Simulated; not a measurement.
Run report: SiN₂H₆O, molecular dynamics (part 3 of 3)

SiN₂H₆O; RKS revPBE-D4/6-31G*. It belongs to a series of runs on one base structure; here: dynamics from the highest image of the converged band.

Geometry of the input (Å):
```
Si -0.3121  -0.1045  0.3131
H  0.8105  -0.0669  1.5322
N  1.5909  -0.0253  0.3204
H  2.1604  -0.8529  0.1172
H  2.0972  0.8589  0.2121
O  -0.6064  1.2264  -0.7206
H  -1.4188  1.6955  -0.4452
N  -0.5066  -1.6655  -0.4821
H  -1.3303  -2.2071  -0.2113
H  -0.4192  -1.6685  -1.5053
```

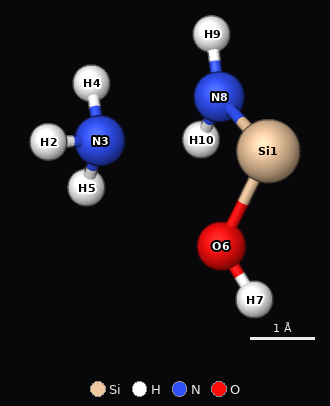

Fig. 1: The geometry at step 105 of the log (ball-and-stick view, seen at a tilt; atoms are numbered from 1 in the order of the input).

```
Total energy: -12999.15944271 eV, -477.7102983728 hartree
Atom 0 at    -1.063133    -0.127740     0.334548 Å, force    -0.323997    -0.306446    -0.027510 eV/Å
Atom 1 at     3.092835     0.859961     0.243612 Å, force    -1.404714    -1.294975    -0.146122 eV/Å
Atom 2 at     2.461109    -0.016748     0.196371 Å, force     1.409302     0.666557    -0.397000 eV/Å
Atom 3 at     3.076583    -0.693735    -0.406658 Å, force    -2.096204     1.382731     0.731237 eV/Å
Atom 4 at     1.489306     0.279919    -0.166972 Å, force     2.253508    -0.585452    -0.264617 eV/Å
Atom 5 at    -0.424504     1.149613    -0.639747 Å, force     0.105362    -0.157339     0.731794 eV/Å
Atom 6 at    -0.598463     1.914270    -0.035441 Å, force     0.190699     0.071729    -0.535285 eV/Å
Atom 7 at    -0.402174    -1.568097    -0.385575 Å, force    -0.428536    -1.358731    -0.757771 eV/Å
Atom 8 at    -0.967236    -2.452665    -0.309916 Å, force     0.533993     0.967299     0.373597 eV/Å
Atom 9 at     0.301662    -1.754913    -1.123852 Å, force    -0.239413     0.614626     0.291676 eV/Å
Dipole moment:     0.053777    -0.062805    -0.340224 e Å
```

**Trajectory as extended XYZ (Å, eV, eV/Å), 20 of the 201 frames kept, from step=0 to step=200**
```
10
Properties=species:S:1:pos:R:3:forces:R:3 step=0 time_fs=0.0 energy=-12998.58928 temperature=300.0
Si   -0.3121   -0.1045    0.3131   -0.0019   0.0053   0.0046
H     0.8105   -0.0669    1.5322   -0.0038  -0.0036   0.0000
N     1.5909   -0.0253    0.3204   -0.0035  -0.0038   0.0034
H     2.1604   -0.8529    0.1172    0.0046  -0.0004  -0.0018
H     2.0972    0.8589    0.2121   -0.0010   0.0006  -0.0030
O    -0.6064    1.2264   -0.7206   -0.0006  -0.0017   0.0002
H    -1.4188    1.6955   -0.4452    0.0005  -0.0006  -0.0009
N    -0.5066   -1.6655   -0.4821    0.0085   0.0044  -0.0078
H    -1.3303   -2.2071   -0.2113   -0.0008   0.0028   0.0049
H    -0.4192   -1.6685   -1.5053   -0.0021  -0.0031   0.0005
10
Properties=species:S:1:pos:R:3:forces:R:3 step=11 time_fs=5.5 energy=-12998.47190 temperature=187.4
Si   -0.3053   -0.1074    0.3182   -0.9948   0.3603   0.8701
H     0.9998    0.0445    1.5918   -0.0587  -0.3798  -1.4091
N     1.5841   -0.0384    0.3241    0.5735   0.7876   0.9929
H     2.1772   -0.8591    0.1994    0.0060  -0.3956  -0.0619
H     2.1339    0.8235    0.1913   -0.2327  -0.0049  -0.1675
O    -0.6176    1.2364   -0.7241    0.0992  -0.1658  -0.0785
H    -1.5043    1.6326   -0.5597    0.3741  -0.2628   0.0952
N    -0.5179   -1.6587   -0.4928    0.2606   0.1548   0.4259
H    -1.2995   -2.2627   -0.2142    0.1669   0.2327  -0.2595
H    -0.3681   -1.6085   -1.4985   -0.1942  -0.3264  -0.4076
10
Properties=species:S:1:pos:R:3:forces:R:3 step=21 time_fs=10.5 energy=-12998.95256 temperature=648.2
Si   -0.3090   -0.1074    0.3296   -3.6159   0.1499   0.4170
H     1.1972    0.0608    1.3308    1.2258  -0.1388   0.6176
N     1.5883   -0.0414    0.3443    1.4942  -0.1127   0.1297
H     2.1656   -0.9102    0.2698   -0.4574   0.4416  -0.0895
H     2.1298    0.8053    0.1302    0.0608   0.1450  -0.2933
O    -0.6233    1.2416   -0.7293    1.0860  -0.5257  -0.4268
H    -1.5403    1.5383   -0.6313   -0.2883   0.0280   0.2546
N    -0.5208   -1.6485   -0.5010    1.0695   0.3759  -1.3242
H    -1.2681   -2.2835   -0.2584   -0.3577  -0.0906   0.2004
H    -0.3685   -1.6268   -1.5331   -0.2169  -0.2726   0.5146
10
Properties=species:S:1:pos:R:3:forces:R:3 step=32 time_fs=16.0 energy=-12999.27220 temperature=959.7
Si   -0.3440   -0.1055    0.3477   -2.1872   0.0689   0.9006
H     1.5768    0.0897    1.4847    0.2584  -0.0668  -2.9373
N     1.6228   -0.0423    0.3477   -0.0379   1.5867   3.7823
H     2.0979   -0.9292    0.2871    0.6122  -0.7933  -0.8281
H     2.1283    0.7878   -0.0136    0.1894  -0.3888  -0.2630
O    -0.6162    1.2399   -0.7411    0.2090  -0.3546  -0.1655
H    -1.5839    1.4211   -0.6548    0.5013   0.0166   0.0184
N    -0.5094   -1.6347   -0.5270   -0.1001  -0.6298   0.0873
H    -1.2712   -2.2826   -0.2694    0.3398   0.4744   0.2755
H    -0.4073   -1.7056   -1.5291    0.2152   0.0867  -0.8702
10
Properties=species:S:1:pos:R:3:forces:R:3 step=42 time_fs=21.0 energy=-12999.72922 temperature=1397.8
Si   -0.3967   -0.1034    0.3709   -0.7759  -0.0916   0.3962
H     1.9301    0.1370    1.4113   -0.3927  -0.1189  -1.7033
N     1.6691   -0.0299    0.3793    1.3856  -0.5616   0.9585
H     2.0829   -0.9866    0.1430   -0.6719   1.1668   0.1559
H     2.1599    0.6909   -0.1983   -0.2423  -0.2874   0.2459
O    -0.6024    1.2318   -0.7547    0.6940  -0.5602   0.1110
H    -1.5671    1.3325   -0.6661   -0.2837   0.3893  -0.1373
N    -0.4950   -1.6289   -0.5592    0.5626   0.0540  -1.0412
H    -1.2442   -2.2157   -0.2076   -0.1999  -0.2926   0.1236
H    -0.4175   -1.7616   -1.5997   -0.0759   0.3021   0.8909
10
Properties=species:S:1:pos:R:3:forces:R:3 step=53 time_fs=26.5 energy=-12999.40908 temperature=1093.1
Si   -0.4628   -0.1018    0.4006   -0.1166  -0.1446  -0.1410
H     2.4164    0.2304    1.2727   -2.1679  -1.0439  -2.1821
N     1.7278   -0.0224    0.4059    1.9139   2.0699   1.3592
H     1.9588   -0.9099    0.0122    0.2636  -1.9509   0.3814
H     2.1267    0.5397   -0.3608   -0.3493   0.8860  -0.0322
O    -0.5791    1.2139   -0.7676    0.0475  -0.4741   0.3700
H    -1.5573    1.3291   -0.7183    0.2375   0.3481  -0.2309
N    -0.4731   -1.6229   -0.6014   -0.0306   0.6090   2.2042
H    -1.2081   -2.1790   -0.1384    0.3331  -0.2725  -0.5120
H    -0.4383   -1.7598   -1.5886   -0.1312  -0.0271  -1.2166
10
Properties=species:S:1:pos:R:3:forces:R:3 step=63 time_fs=31.5 energy=-12999.61666 temperature=1287.7
Si   -0.5243   -0.1016    0.4264    0.1234  -0.0660  -0.5724
H     2.5796    0.1897    1.0750   -0.5659  -0.2079  -0.1241
N     1.8020   -0.0033    0.4127   -0.0221  -1.3992  -2.1870
H     1.8441   -1.0302    0.0484    0.1504   1.6729   1.0008
H     2.0026    0.5425   -0.4673   -0.1327  -0.1915   0.8375
O    -0.5556    1.1898   -0.7736    0.0993  -0.3753   0.3860
H    -1.5110    1.4142   -0.8205    0.1950   0.1661  -0.0784
N    -0.4508   -1.6080   -0.6185    0.0434   0.4162  -0.2698
H    -1.1263   -2.2322   -0.1704    0.0923  -0.4515  -0.1667
H    -0.4926   -1.7312   -1.6675    0.0169   0.4364   1.1741
10
Properties=species:S:1:pos:R:3:forces:R:3 step=74 time_fs=37.0 energy=-12999.31630 temperature=1004.6
Si   -0.5913   -0.1022    0.4494   -0.1333  -0.1444  -0.6338
H     2.8519    0.1335    0.9464   -3.0624   0.0122  -1.6270
N     1.8658    0.0015    0.3832    2.3518   1.7081   3.2015
H     1.7572   -0.9649    0.2560    0.0061  -2.0590  -1.0482
H     1.8430    0.5488   -0.4578    0.3873   0.1427  -0.9886
O    -0.5279    1.1571   -0.7742    0.3583  -0.4009   0.2131
H    -1.4053    1.5462   -0.9472   -0.0252   0.0214   0.1275
N    -0.4276   -1.5843   -0.6286   -0.3192   0.2255   1.7040
H    -0.9822   -2.3713   -0.2578    0.3568   0.0995   0.1188
H    -0.5491   -1.5991   -1.6236    0.0797   0.3949  -1.0672
10
Properties=species:S:1:pos:R:3:forces:R:3 step=84 time_fs=42.0 energy=-12999.47744 temperature=1152.6
Si   -0.6531   -0.1039    0.4648   -0.0508  -0.1549  -0.4286
H     2.8211    0.1507    0.7611    1.6882   0.4845   0.7439
N     1.9284    0.0105    0.3727   -3.1020  -1.7051  -1.5866
H     1.7186   -1.0416    0.2658    0.6981   1.8548  -0.3648
H     1.7842    0.5140   -0.5429    0.5024  -0.8044   0.8982
O    -0.4996    1.1217   -0.7716   -0.0367  -0.1942  -0.1773
H    -1.2795    1.6628   -1.0280    0.2604  -0.3177   0.4173
N    -0.4130   -1.5573   -0.6201   -0.4092   0.6885  -0.5220
H    -0.7639   -2.4850   -0.3283    0.1652   0.4443  -0.1084
H    -0.5668   -1.3963   -1.6527    0.2845  -0.2959   1.1283
10
Properties=species:S:1:pos:R:3:forces:R:3 step=95 time_fs=47.5 energy=-12999.24440 temperature=934.4
Si   -0.7213   -0.1074    0.4775    0.2510  -0.1114  -0.2036
H     3.0539    0.2683    0.6419   -3.4363  -1.1506  -0.8629
N     1.9562    0.0051    0.3525    2.7707   1.8581   1.5127
H     1.8216   -0.9637    0.1683    0.5137  -1.7265   0.1315
H     1.8201    0.3761   -0.5734   -0.0191   0.8682  -0.8268
O    -0.4661    1.0771   -0.7709    0.3436  -0.7230  -0.1964
H    -1.1213    1.7408   -1.0191   -0.3951   0.2315   0.3070
N    -0.4024   -1.5149   -0.6089    0.0130   1.2528   1.0455
H    -0.4957   -2.5057   -0.4214   -0.1488  -0.2016   0.0194
H    -0.5292   -1.2224   -1.5633    0.1073  -0.2976  -0.9265
10
Properties=species:S:1:pos:R:3:forces:R:3 step=105 time_fs=52.5 energy=-12999.35995 temperature=1042.3
Si   -0.7814   -0.1115    0.4871    0.4709   0.0243  -0.1235
H     2.9223    0.2254    0.4963    3.2890   0.9304   1.0579
N     1.9953    0.0119    0.3367   -2.8564  -2.6953  -2.7289
H     2.0251   -1.0623    0.1247   -0.1970   1.9861   0.5694
H     1.8579    0.3743   -0.6583   -0.2321  -0.2302   1.2715
O    -0.4337    1.0293   -0.7744   -0.5434   0.3131  -0.4358
H    -1.0175    1.8111   -0.9149    0.2397  -0.4146   0.4694
N    -0.3950   -1.4592   -0.5879   -0.1681  -0.5021  -0.9622
H    -0.2686   -2.4903   -0.5137   -0.3056   0.9320   0.3085
H    -0.4560   -1.1593   -1.5843    0.3030  -0.3435   0.5737
10
Properties=species:S:1:pos:R:3:forces:R:3 step=116 time_fs=58.0 energy=-12999.22197 temperature=911.2
Si   -0.8426   -0.1157    0.4962    0.7298   0.1905  -0.3000
H     3.1294    0.3179    0.4964   -3.2788  -0.4044  -0.4598
N     2.0200   -0.0057    0.2948    3.9511   1.2799   1.7078
H     2.2253   -0.9872    0.1658   -0.4178  -0.9192  -0.4391
H     1.8201    0.3918   -0.6179   -0.2021   0.0627  -0.5580
O    -0.4055    0.9791   -0.7843   -0.7916   0.6673   0.1298
H    -0.8749    1.8347   -0.6899    0.1750   0.0088   0.0162
N    -0.3897   -1.4020   -0.5767   -0.2155  -0.1635  -0.8772
H    -0.0951   -2.3524   -0.5121   -0.0268  -1.0829   0.7880
H    -0.3004   -1.1424   -1.5622    0.0767   0.3609  -0.0078
10
Properties=species:S:1:pos:R:3:forces:R:3 step=126 time_fs=63.0 energy=-12999.29880 temperature=983.0
Si   -0.8918   -0.1180    0.5017    0.9258   0.1114  -0.6307
H     2.9292    0.4012    0.4753    2.9986   1.4538   0.7161
N     2.0835   -0.0111    0.2732   -2.8124  -2.3341  -1.4892
H     2.2846   -1.0500    0.1209   -0.3588   1.6067   0.0090
H     1.7429    0.3981   -0.6417    0.2990  -0.6520   1.0888
O    -0.3923    0.9452   -0.7909   -1.0476   1.5909   0.8270
H    -0.6978    1.8363   -0.4878    0.2699  -0.0631  -0.5487
N    -0.3855   -1.3640   -0.5802    0.4007  -2.4474  -0.0552
H     0.0064   -2.3090   -0.3529   -0.7400   0.8763  -0.2095
H    -0.1409   -1.0650   -1.5345    0.0647  -0.1424   0.2926
10
Properties=species:S:1:pos:R:3:forces:R:3 step=137 time_fs=68.5 energy=-12999.02745 temperature=722.5
Si   -0.9369   -0.1194    0.5013    0.9003   0.0186  -1.0236
H     3.0018    0.6555    0.5220   -2.1673  -2.5731  -1.1777
N     2.1359   -0.0299    0.2465    1.3446   1.7904   1.0763
H     2.3423   -1.0202    0.0345    0.7450   0.6388   0.2486
H     1.6458    0.3417   -0.5755    0.1834   0.2747   0.1559
O    -0.3950    0.9337   -0.7850   -0.6165   1.8621   0.9627
H    -0.4354    1.8418   -0.3961   -0.0106  -0.0505  -0.6041
N    -0.3794   -1.3583   -0.5856   -0.5815  -0.2293   0.0146
H    -0.0092   -2.1975   -0.1933    0.2901  -1.2000  -0.1104
H     0.0681   -1.0055   -1.4491   -0.0874  -0.5318   0.4576
10
Properties=species:S:1:pos:R:3:forces:R:3 step=147 time_fs=73.5 energy=-12999.15249 temperature=843.9
Si   -0.9698   -0.1205    0.4921    0.7796   0.0700  -0.9734
H     2.9037    0.5489    0.4111    3.8094   2.9345   0.7440
N     2.1845   -0.0265    0.2368   -3.8578  -3.3030  -0.9516
H     2.5462   -0.9727   -0.0088   -0.3137   0.8404   0.0038
H     1.5851    0.3550   -0.5226    0.5215  -0.3234   0.4161
O    -0.4067    0.9506   -0.7657   -0.0438   1.1855   0.3583
H    -0.2088    1.8539   -0.4469   -0.3634   0.1308  -0.0605
N    -0.3803   -1.3700   -0.5826    0.0210  -1.8512   1.2307
H    -0.0252   -2.2398   -0.1270   -0.5021   0.4199  -0.6491
H     0.2510   -1.0517   -1.3186   -0.0506  -0.1035  -0.1184
10
Properties=species:S:1:pos:R:3:forces:R:3 step=158 time_fs=79.0 energy=-12999.04170 temperature=737.2
Si   -0.9983   -0.1210    0.4724    0.6432   0.0706  -0.8017
H     3.1031    0.6702    0.3129   -2.6425  -1.3326  -0.2095
N     2.2147   -0.0395    0.2350    3.3309   1.0106  -0.0106
H     2.7946   -0.8760   -0.1257   -1.5985   1.0444   0.0329
H     1.5523    0.3609   -0.4856    1.0662  -0.5716   0.2909
O    -0.4206    0.9904   -0.7376    0.4080   0.7251  -0.0090
H    -0.0558    1.8787   -0.5279   -0.6514  -0.2316   0.2821
N    -0.3820   -1.4079   -0.5629    0.6060  -0.2585   0.1701
H    -0.1376   -2.3089   -0.1578   -0.3874  -0.4139   0.1507
H     0.4148   -1.1410   -1.1747   -0.7745  -0.0424   0.1041
10
Properties=species:S:1:pos:R:3:forces:R:3 step=168 time_fs=84.0 energy=-12999.26355 temperature=949.9
Si   -1.0184   -0.1209    0.4470    0.5389  -0.0171  -0.7404
H     2.9292    0.6697    0.2140    2.6656   2.7618   0.4576
N     2.2796   -0.0368    0.2419   -2.0614  -2.2255  -1.0497
H     2.7856   -0.7823   -0.2704   -0.1455  -0.2115   0.3281
H     1.6329    0.3068   -0.4939   -0.2607  -0.1582   0.3511
O    -0.4289    1.0348   -0.7124    0.0423  -0.6674  -0.2668
H    -0.0519    1.9015   -0.5248   -0.2437   0.4804   0.5563
N    -0.3786   -1.4523   -0.5361   -0.6929  -0.5002   1.1892
H    -0.3268   -2.4235   -0.1750   -0.1623   0.5915  -0.2317
H     0.4440   -1.2191   -1.0699    0.3199  -0.0538  -0.5938
10
Properties=species:S:1:pos:R:3:forces:R:3 step=179 time_fs=89.5 energy=-12999.20467 temperature=894.8
Si   -1.0353   -0.1210    0.4120    0.2522  -0.2079  -0.4461
H     2.9783    0.8822    0.2002   -0.9505  -2.3849  -0.0438
N     2.3448   -0.0395    0.2422    0.3812   1.2394  -2.8060
H     2.8030   -0.7787   -0.4227    0.0099   1.3780   1.4754
H     1.5911    0.2589   -0.4796    0.7313  -0.0293   1.4245
O    -0.4346    1.0779   -0.6881    0.4961  -0.0435  -0.0515
H    -0.1508    1.9728   -0.3912   -0.4664  -0.4639   0.2110
N    -0.3814   -1.5023   -0.4894   -0.1004   0.5606   0.3276
H    -0.5868   -2.4806   -0.2324    0.3160   0.4768  -0.1879
H     0.4716   -1.3489   -1.0575   -0.6693  -0.5253   0.0968
10
Properties=species:S:1:pos:R:3:forces:R:3 step=189 time_fs=94.5 energy=-12999.52898 temperature=1204.2
Si   -1.0483   -0.1228    0.3761   -0.0558  -0.3045  -0.1914
H     2.9630    0.7630    0.2039    1.7695   2.5580   0.2210
N     2.4034   -0.0267    0.2164   -1.8943  -1.6378   0.2459
H     2.9200   -0.6760   -0.3651    0.0412  -0.6018  -0.4086
H     1.5630    0.2659   -0.3056    0.2150  -0.1494  -0.0866
O    -0.4330    1.1135   -0.6675    0.4357  -0.2700   0.1966
H    -0.3423    1.9738   -0.2031   -0.2025  -0.1522  -0.0568
N    -0.3902   -1.5367   -0.4397   -0.2796   0.5762   0.1142
H    -0.7581   -2.4720   -0.3001   -0.1297  -0.1784   0.2925
H     0.4049   -1.5634   -1.0716    0.1004   0.1600  -0.3267
10
Properties=species:S:1:pos:R:3:forces:R:3 step=200 time_fs=100.0 energy=-12999.15941 temperature=851.7
Si   -1.0631   -0.1277    0.3345   -0.3240  -0.3064  -0.0275
H     3.0928    0.8600    0.2436   -1.4047  -1.2950  -0.1461
N     2.4611   -0.0167    0.1964    1.4093   0.6666  -0.3970
H     3.0766   -0.6937   -0.4067   -2.0962   1.3827   0.7312
H     1.4893    0.2799   -0.1670    2.2535  -0.5855  -0.2646
O    -0.4245    1.1496   -0.6397    0.1054  -0.1573   0.7318
H    -0.5985    1.9143   -0.0354    0.1907   0.0717  -0.5353
N    -0.4022   -1.5681   -0.3856   -0.4285  -1.3587  -0.7578
H    -0.9672   -2.4527   -0.3099    0.5340   0.9673   0.3736
H     0.3017   -1.7549   -1.1239   -0.2394   0.6146   0.2917
```

**Summary**

```tsv
quantity	value
outcome	finished
mean temperature over the second half	887 K
trajectory	200 steps, 100 fs
ensemble	nve
temperature in the input	300.0 K
time step	0.5 fs
potential energy (last step)	−12999.1594 eV
mean-field energy (last step)	−12998.6763 eV
largest force (length of the vector) (last step)	2.615 eV/Å
hardware	1 thread of Arm Neoverse V2, 24 GiB of memory available, shared host
wall time	6.5 min
peak memory	0.11 GiB
```

**Remarks**

So short a trajectory is not equilibrated.
